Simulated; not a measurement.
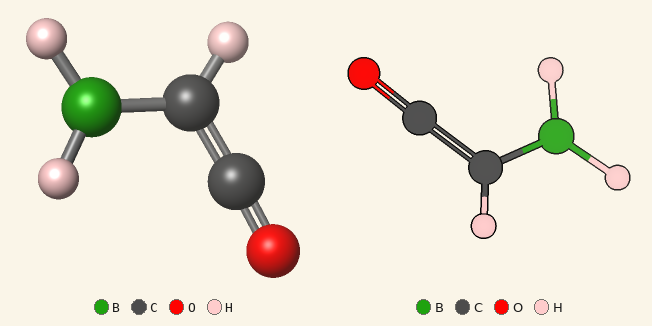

The same structure drawn twice, from different directions.

The geometry was computed by an optimisation with PBE0-D4/def2-TZVP. No frequency run is at hand to confirm it as a minimum.

What does the picture show?

The molecule is C₂H₃BO. As SMILES it reads `BC=C=O`. It has no ring. Among its groups: B–H bond. This geometry has Cs symmetry. All atoms lie on one plane. Coordination: 1 B trigonal planar; 1 C trigonal planar; 1 C linear.

More results for the same structure follow; atom numbers are the same in all pictures, views and colours differ.

**Electronic properties**

No frequency run is at hand to confirm it as a minimum. Level of theory: RKS PBE0-D4/def2-TZVPP.

Computed properties:

- HOMO energy (Kohn–Sham orbital): −7.99 eV
- LUMO energy (Kohn–Sham orbital): −1.37 eV
- HOMO–LUMO gap: 6.62 eV
- dispersion correction: −8.0 kJ/mol

**Dipole moment**

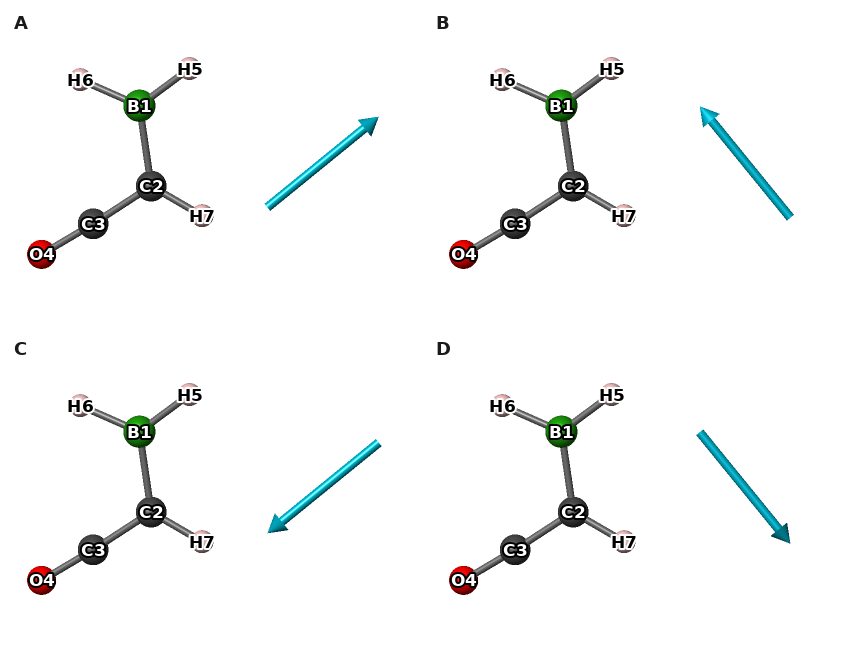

The same molecule four times, each with an arrow. No frequency run is at hand to confirm it as a minimum. Level of theory: RKS PBE0-D4/def2-TZVP.

**Which arrow points along the dipole moment, from the negative to the positive end?**

D. The dipole moment is 1.25 D; it points from the side of H6 to the side of H7 (the outermost atoms at the two ends).

**Charges**

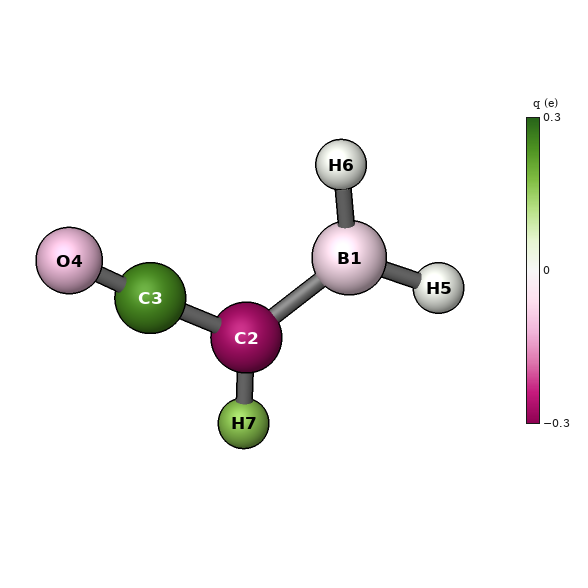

Atoms are coloured by their Mulliken charges. No frequency run is at hand to confirm it as a minimum. Method: RKS PBE0-D4/def2-TZVP.

**Which atom carries the highest charge (most positive or least negative)?**

C3 (0.25 e).

**And the lowest?**

C2 (−0.27 e).

List the Mulliken charges.

```csv
atom,value (e)
B1,−0.06
C2,−0.27
C3,0.25
O4,−0.11
H5,0.01
H6,0.01
H7,0.17
```

Mulliken values depend strongly on the basis set and can even reverse the polarity of a bond.

Wall times with 7 atoms in the input: PBE0-D4/def2-TZVPP, 1.8 s; PBE0-D4/def2-TZVP relaxation, 15 s. They ran on 2 threads of Arm Neoverse V2. Launch command: `dft run in.yaml --threads 2 --pin off --events-out ev --progress --plain --max-ram 4352MiB`. This isn't a like-for-like benchmark. The hosts were shared with other jobs. The program was a development build.
